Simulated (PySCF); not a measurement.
# C6H14OSSi (SMILES C=CC(C)(C)O[SiH2]SC): what the fields show

Input file:

```
{"job": {"kind": "nmr", "xc": "PBE0", "basis": "pcSseg-1"}, "charge": 0, "multiplicity": 1}
C     -2.994847    -1.515132     0.766007
C     -1.736238    -1.239161     0.486377
C     -1.149568     0.120520     0.193286
C     -2.045115     1.280757     0.626785
C     -0.854233     0.207831    -1.305300
O      0.038983     0.206314     0.958976
Si     1.573490     0.560471     0.695324
S      2.484614    -0.818714    -0.681384
C      4.223502    -0.338911    -0.465490
H     -3.760768    -0.760625     0.816483
H     -3.313490    -2.526430     0.953426
H     -0.995529    -2.026726     0.448064
H     -2.297851     1.180781     1.678799
H     -2.954558     1.303915     0.034628
H     -1.507284     2.215327     0.486709
H     -0.163725    -0.580453    -1.595290
H     -1.775344     0.097110    -1.871215
H     -0.404480     1.170196    -1.537916
H      2.134393     0.358899     2.019377
H      1.813271     1.894612     0.141769
H      4.346927     0.709235    -0.719017
H      4.809949    -0.956488    -1.137058
H      4.523149    -0.516343     0.562614
```

Launched as:

```sh
OMP_NUM_THREADS=1 python probes_run.py task.json out
```

Geometry: GFN2-xTB.

Method: PySCF, PBE0/pcSseg-1, SCF density, gas phase, non-relativistic.

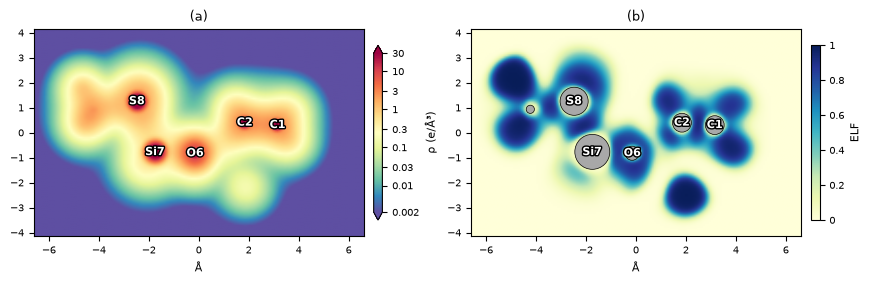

Figure 1. (a) electron density; (b) ELF on the plane of atoms O6, Si7 and S8. Grey discs cover the atomic cores in the ELF map.

Describe what can be read from this map.

Answer. The plane passes through C, O, Si and S nuclei.
C–C (1.32 Å): ρ at the midpoint is about 2.3 e/Å³; the ELF peaks at about 0.90 between the atoms: a short, multiple covalent bond.
Si–O (1.60 Å): ρ is about 1.2 e/Å³ halfway; the ELF peaks at about 0.85 between the atoms, as expected for a polar covalent bond.
Si–S (2.15 Å): ρ is about 0.85 e/Å³ halfway; the ELF peaks at about 0.95 between the atoms; a shared electron pair.
The ELF also peaks beside O6 and S8, away from the bonds: lone-pair regions.

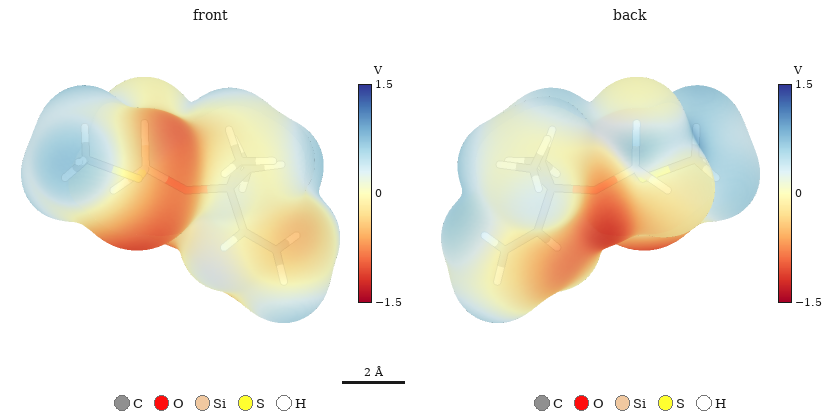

Figure 2. The molecular electrostatic potential painted on the density surface at 0.001 e/bohr³, seen from the front and from behind; red is negative and blue positive.

Which sites attract a positive test charge, and which a negative one?

Answer. A positive charge is drawn to the negative regions and a negative charge to the positive ones. The most negative region (about −1.1 V) lies over O6, the most positive (about +0.8 V) over Si7. O6 is a likely acceptor of a hydrogen bond.

How polar is the molecule by this calculation?

Answer. Its dipole moment is 1.28 D.

The PBE0/pcSseg-1 NMR shielding run behind this (23 atoms in its input) took 1.9 min of wall time on one thread of Arm Neoverse N1, with a peak memory of 1 GiB. The host was shared with other jobs, which can slow a run.
